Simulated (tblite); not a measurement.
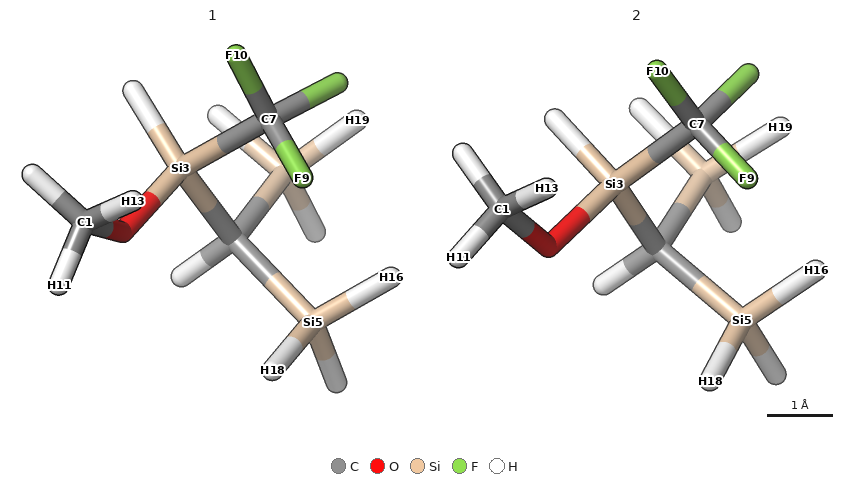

Two geometries of C3H11F3OSi3, drawn at one scale. One is the start of a relaxation, the other its converged end. The picture is a stick view, seen from a free direction.

The calculation used GFN2-xTB geometry optimisation, gas phase in tblite 0.8.0. 

Question: Which one is relaxed?

Answer: Structure 1 is the relaxed one. The largest move after the best rigid fit is that of an H atom, 0.57 Å. By element the largest moves are H 0.57 Å, F 0.36 Å, Si 0.33 Å, O 0.28 Å, C 0.23 Å. Some distances before and after: C–Si 1.815 → 1.919 Å, C–Si 1.857 → 1.955 Å, C–Si 1.828 → 1.909 Å, O–Si 1.674 → 1.613 Å. Bond angles that change, for instance: C–Si–H 105.3° → 119.3°, C–O–Si 118.3° → 132.1°, O–Si–H 103.4° → 112.8°. After 99 geometry steps the energy has fallen by 63.7 kJ/mol. Cost: 1.9 s on 1 thread of Arm Neoverse N1, on a shared host.
